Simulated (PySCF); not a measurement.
## Geometry relaxation of CO

The run: geometry relaxation of CO, SMILES [C-]#[O+]. Method and program: PBE0-D3(BJ)/def2-SVP geometry optimisation, gas phase (PySCF 2.14.0).

Figures and captions count atoms from 1; PySCF's output counts them from 0.

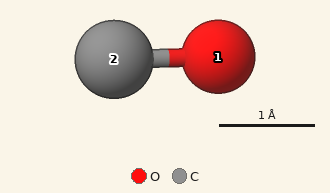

Figure 1. The starting structure (ball-and-stick view, seen at a tilt; atoms are numbered from 1 in the order of the input).

Input
```
{"job": {"xc": "PBE0", "basis": "def2-SVP", "d3": "d3bj", "grid": 1, "kind": "geom"}, "charge": 0, "multiplicity": 1}
O     -0.670042     1.111527     0.003459
C     -0.426823     0.011317    -0.031836
```

The first line tells a small driver script what to run in PySCF; the rest is the geometry in Å.

Run as:
```bash
OMP_NUM_THREADS=1 python <driver script> task.json out
```

Log
```
step   0  E = -113.09639401  max force = 0.001886
step   1  E = -113.09639527  max force = 0.000105
optimisation converged
```

Trajectory as extended XYZ (Å, eV, eV/Å), 2 frames, from step=0 to step=1
```
2
Properties=species:S:1:pos:R:3:forces:R:3 step=0 energy=-3077.50963
O    -0.6700    1.1115    0.0035   -0.0223   0.0970   0.0031
C    -0.4268    0.0113   -0.0318    0.0223  -0.0970  -0.0031
2
Properties=species:S:1:pos:R:3:forces:R:3 step=1 energy=-3077.50967
O    -0.6744    1.1110    0.0035    0.0000  -0.0054  -0.0005
C    -0.4225    0.0119   -0.0319    0.0000   0.0054   0.0005
```

Key numbers

| quantity | value |
| --- | --- |
| outcome | converged |
| total energy | −113.096395 hartree |
| dipole moment | 0.21 D |
| point group | Cinfv |
| hardware | 1 CPU thread, shared host |
| peak memory | 0.39 GiB |

Timing: a run of the PBE0-D3(BJ)/def2-SVP geometry optimisation behind this (2 atoms in its input) took 0.34 s on one thread of Arm Neoverse V1. The machine was shared with other jobs, which can slow a run.
